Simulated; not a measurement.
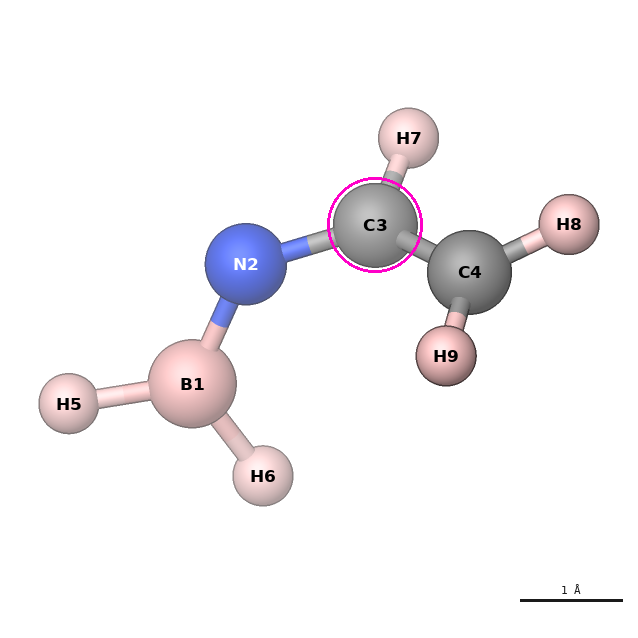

Orthographic view. Depth is shown by fading: the farther an atom, the more it takes the colour of the background. Charge −1, singlet. Computed geometry: PBE0-D4/def2-TZVPD optimisation. No frequency run is at hand to confirm it as a minimum.

> Which atoms are bonded to the circled atom?

The circled atom is C3; it is bonded to N2, C4, H7.

> Which atom is nearest the viewer?

H9, 1.5 Å in front of the mean position.

> Which atom is farthest from the viewer?

H6, 1.1 Å behind the mean position.

> Which two atoms are farthest apart in space?

H5 and H8, 5.44 Å.

The PBE0-D4/def2-TZVPD run behind this (9 atoms in its input) took 32 s of wall time on 2 threads of Intel Xeon Platinum 8488C. The host was shared, and the program was a development build.
